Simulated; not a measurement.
# Bands of 1T-SnBr₂ bilayer along high-symmetry lines in an electric field

1T-SnBr₂ bilayer; a = 4.308 Å in the plane. Computed with PBE (a plane-wave cutoff of 420 eV and 18 × 18 × 1 k-points). The field stands at right angles to the layer. Each panel has its zero at its own valence-band top.

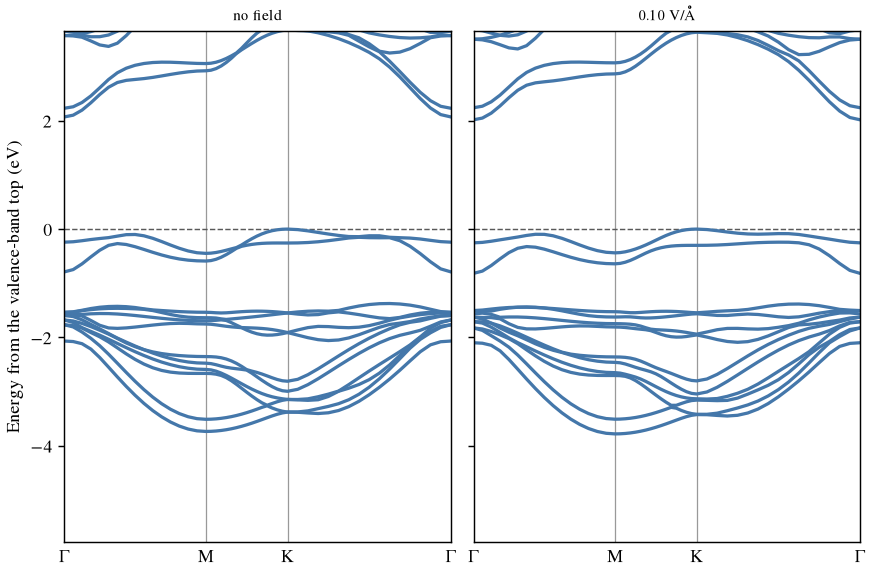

| field | gap on the path (eV) | smallest vertical gap (eV) | valence top | conduction bottom |
| --- | --- | --- | --- | --- |
| no field | 2.07 | 2.31 | K | Γ |
| 0.10 V/Å | 2.02 | 2.27 | K | Γ |

The gap on this path is largest with no field, 2.07 eV, and smallest with 0.10 V/Å, 2.02 eV. Gaps from PBE tend to fall short of measured ones, often by a third or more. Spin–orbit coupling is left out.

Run times and hardware (PBE-D3(BJ), SnBr2, 6 atoms, k-mesh 18×18×1, cutoff 420 eV), all on 4 threads of Intel Xeon Platinum 8488C (Sapphire Rapids), shared host:

| run | wall time |
| --- | --- |
| SCF, bands and DOS | 27 s |
| SCF and bands | 20 s |
